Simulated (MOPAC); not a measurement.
# CH3F2NSi (SMILES FC(F)=N[SiH3]) at PM6

Aim: the vertical ionisation energy of CH3F2NSi at PM6, from 2 runs. 

The results are computed with MOPAC 23.2.5.

3 further runs of the same task are left out: 3 set aside as unsound or not needed.

## (1) The structure to begin with

CH3F2NSi has 8 atoms, charge 0, and is taken as a singlet. SMILES: `FC(F)=N[SiH3]`. Geometry: optimised at PM6.

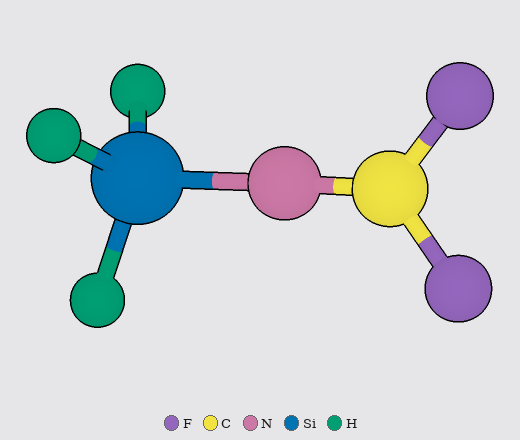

The structure, seen from a chosen angle (fluorine purple, carbon yellow, nitrogen pink, silicon blue, hydrogen teal).

## (2) Vibrational wavenumbers at PM6

File calc.mop:

```
PM6 THERMO FORCE AUX(PRECISION=6) THREADS=1
PM6 frequencies

F      2.204118 1    -1.219457 1     0.774105 1
C      0.887224 1    -1.096183 1     0.674956 1
F      0.407007 1    -2.149744 1     1.323444 1
N      0.249663 1    -0.198126 1     0.104558 1
Si    -0.660471 1     1.043009 1    -0.677563 1
H     -0.430711 1     2.293835 1     0.063778 1
H     -0.187231 1     1.161000 1    -2.065784 1
H     -2.097483 1     0.735648 1    -0.684704 1
```

The run is started by

```
$ mopac calc.mop
```

calc.out, cut to the lines that bear on the results:

```text
MOPAC v23.2.5
PM6 CALCULATION RESULTS
[...]
           Empirical Formula: C H3 N F2 Si  =     8 atoms
      MOLECULAR POINT GROUP   :   C1
[...]
 DIPOLE           X         Y         Z       TOTAL
 POINT-CHG.     1.440    -1.846     0.014     2.341
 HYBRID        -1.008     1.386    -0.027     1.714
 SUM            0.431    -0.460    -0.013     0.631
          GRADIENT NORM =   0.08971
[...]
          ZERO POINT ENERGY      24.353 KCAL/MOL
[...]
 FREQUENCY            38.76         Si5 -- H 7         +33.7% (987.4%)      0.0%
[...]
 FREQUENCY            83.26         N 4 -- Si5         +22.4% (358.1%)      0.0%
[...]
 FREQUENCY          1924.71         C 2 -- N 4         +49.6% ( 99.0%)    100.0%
[...]
 FREQUENCY          2125.17         Si5 -- H 6         +44.2% ( 66.2%)     97.3%
[...]
 FREQUENCY          2137.98         Si5 -- H 7         +53.4% ( 73.6%)     98.5%
[...]
 FREQUENCY          2139.22         Si5 -- H 8         +80.0% ( 90.0%)     99.8%
[...]
   TEMP. (K)   PARTITION FUNCTION   H.O.F.    ENTHALPY  HEAT CAPACITY ENTROPY
                                   KCAL/MOL   CAL/MOLE    CAL/K/MOL  CAL/K/MOL
 298.00  VIB.     0.5819D+02                  2288.7344    14.6208    15.7558
         ROT.     0.1502D+06                   888.2803     2.9808    26.6676
         INT.     0.8740D+07                  3177.0147    17.6016    42.4235
         TRA.     0.8969D+27                  1480.4672     4.9680    39.5668
         TOT.                      -91.438    4657.4819    22.5697    81.9902
 200.00  VIB.     0.1594D+02                  1075.2889    10.0167    10.8793
         ROT.     0.8258D+05                   596.1613     2.9808    25.4790
[...]
           FORCE CONSTANT IN CARTESIAN COORDINATES (Millidynes/A)
    ATOM   CHEMICAL       X               Y               Z
   NUMBER   SYMBOL  FORCE CONSTANT  FORCE CONSTANT  FORCE CONSTANT
      1       F        7.589901        1.048379        0.195893
      2       C       11.358715       13.551915        1.890805
      3       F        1.611797        6.992176        0.191775
      4       N        6.978061       10.783674        0.717513
      5      Si        5.182195        5.389091        4.515674
      6       H        0.327103        0.817599        2.043061
      7       H        0.430104        1.141132        1.621144
      8       H        2.413674        0.471351        0.324193
[...]
 * JOB ENDED NORMALLY *
[...]
```

Run time: 0.22 s. Hardware: 1 thread of AMD EPYC 7R43 (Zen 3), shared host.

## (3) The doublet cation: a single-point energy at PM6

File run.mop:

```
PM6 UHF 1SCF DOUBLET DISP CHARGE=1 AUX(PRECISION=6) T=10M THREADS=1
PM6 energy

F      2.204118 +1    -1.219457 +1     0.774105 +1
C      0.887224 +1    -1.096183 +1     0.674956 +1
F      0.407007 +1    -2.149744 +1     1.323444 +1
N      0.249663 +1    -0.198126 +1     0.104558 +1
Si    -0.660471 +1     1.043009 +1    -0.677563 +1
H     -0.430711 +1     2.293835 +1     0.063778 +1
H     -0.187231 +1     1.161000 +1    -2.065784 +1
H     -2.097483 +1     0.735648 +1    -0.684704 +1
```

The run is started by

```
$ mopac run.mop
```

run.out, cut to the lines that bear on the results:

```text
MOPAC v23.2.5
PM6 CALCULATION RESULTS
[...]
           Empirical Formula: C H3 N F2 Si  =     8 atoms
      MOLECULAR POINT GROUP   :   C1
[...]
     SCF FIELD WAS ACHIEVED
[...]
                              SUM =        142.92829 KCAL/MOL = FINAL HEAT OF FORMATION
          TOTAL ENERGY            =      -1347.86661 EV
          ELECTRONIC ENERGY       =      -3408.77556 EV
          CORE-CORE REPULSION     =       2060.90894 EV
          COSMO AREA              =        125.62 SQUARE ANGSTROMS
          COSMO VOLUME            =        111.18 CUBIC ANGSTROMS
          IONIZATION POTENTIAL    =         15.967463 EV
          ALPHA SOMO LUMO (EV)    =        -16.183 -6.582
          BETA  SOMO LUMO (EV)    =        -15.967 -9.562
          NO. OF ALPHA ELECTRONS  =         15
          NO. OF BETA  ELECTRONS  =         14
          MOLECULAR WEIGHT        =         95.1237         POINT GROUP:  C1
[...]
              NET ATOMIC CHARGES AND DIPOLE CONTRIBUTIONS
  ATOM NO.   TYPE          CHARGE      No. of ELECS.   s-Pop       p-Pop       d-Pop
    1          F           0.033010        6.9670     1.97482     4.99217
    2          C           0.445548        3.5545     1.13558     2.41888
    3          F           0.030913        6.9691     1.97488     4.99420
    4          N          -0.184821        5.1848     1.57297     3.61185
    5         Si           0.621945        3.3781     1.16904     1.66137     0.54764
    6          H          -0.001975        1.0020     1.00198
    7          H           0.009228        0.9908     0.99077
    8          H           0.046153        0.9538     0.95385
 DIPOLE           X         Y         Z       TOTAL
 POINT-CHG.    -2.500     2.971    -1.995     4.365
 HYBRID         0.523    -0.919     0.531     1.183
 SUM           -1.977     2.052    -1.464     3.204
[...]
                    (S**2)  =    0.784637
[...]
 * JOB ENDED NORMALLY *
[...]
```

It took 0.06 s on 1 thread of AMD EPYC 7R43 (Zen 3), shared host.

## (4) What came out

At PM6:

| quantity | value |
| --- | --- |
| run 2, PM6: heat of formation | -91.4 kcal/mol |
| run 2, PM6: lowest harmonic wavenumber | 39 cm⁻¹ |
| run 2, PM6: highest harmonic wavenumber | 2139 cm⁻¹ |
| run 2, PM6: zero-point energy | 101.9 kJ/mol |
| doublet cation: total energy | -49.53318 Eh |
| doublet cation: HOMO energy (over α and β) | -15.97 eV |
| doublet cation: LUMO energy (over α and β) | -9.56 eV |
| doublet cation: heat of formation | 142.9 kcal/mol |
| doublet cation: ⟨S²⟩ | 0.785 |
| vertical ionisation energy (to the doublet cation) | 10.163 eV |

In words: The vertical ionisation energy comes to 10.16 eV (981 kJ/mol). All 18 modes (run 2, PM6) are real, so the shape is a minimum at this level.
